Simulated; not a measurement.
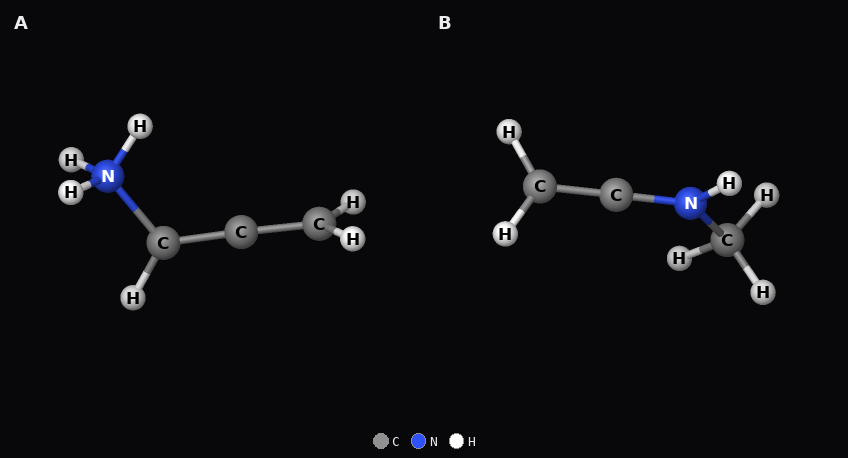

2 stationary structures of one formula. Charge +1, singlet. Geometries: PBE0-D4/def2-TZVP. Electronic energies: r2SCAN-D4/def2-TZVPP, without zero-point energy. No frequency run is at hand to confirm each as a minimum. Each is one conformer, not always the lowest.

**Which structure is the most stable?**

B is lowest; A lies 11.6 kJ/mol above it.

Give E(B) − E(A) in kJ/mol at these levels too: B3LYP-D4/def2-TZVPP; PBE0-D4/def2-TZVPP; r2SCAN-D4/def2-TZVPP; PBE0-D4/def2-TZVP; ωB97M-V/def2-TZVPP; PBE-D4/def2-TZVPP; RHF-CCSD(T) (frozen core)/def2-TZVPP.

| level | E(B) − E(A) (kJ/mol) |
| --- | --- |
| B3LYP-D4/def2-TZVPP | −13.0 |
| PBE0-D4/def2-TZVPP | −9.8 |
| r2SCAN-D4/def2-TZVPP | −11.6 |
| PBE0-D4/def2-TZVP | −11.9 |
| ωB97M-V/def2-TZVPP | −9.2 |
| PBE-D4/def2-TZVPP | −10.5 |
| RHF-CCSD(T) (frozen core)/def2-TZVPP | −7.3 |

Time and hardware: 14 timed runs behind this (inputs of 10 atoms) took 2 to 78 s of wall time each (median 4.1 s), on 2 threads of Arm Neoverse V2. The hosts were shared, and the program was a development build.
